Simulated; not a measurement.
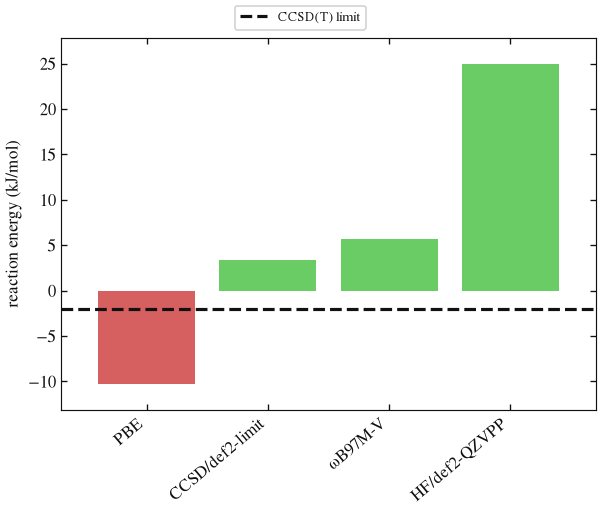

Electronic reaction energy of SiH₂O (O[SiH]) [singlet] + CH₄S (CS) → CH₄SSi (CS[SiH]) [singlet] + H₂O (O) (SMILES in brackets) at several levels (functionals in def2-TZVPP unless a basis is named), isolated molecules at PBE0-D4 triple-zeta geometries, minima by their frequencies, no zero-point or thermal terms. The line is frozen-core CCSD(T) at the basis limit (MP2 extrapolated from triple and quadruple zeta, plus CCSD(T) less MP2 in a smaller set). No dispersion term is added to PBE. The limit lies 6.2 kJ/mol from CCSD(T)/def2-TZVPP, so the line itself is uncertain by a part of that.

What range do the values span, the line included?

Answer. From −10.3 kJ/mol (PBE) to 25.0 kJ/mol (HF/def2-QZVPP).

Give the values.

Answer.
| level | kJ/mol | less CCSD(T) limit |
| --- | --- | --- |
| PBE | −10.3 | −8.3 |
| CCSD/def2-limit | 3.4 | 5.4 |
| ωB97M-V | 5.7 | 7.7 |
| HF/def2-QZVPP | 25.0 | 27.0 |
| CCSD(T) limit | −2.0 | 0.0 |
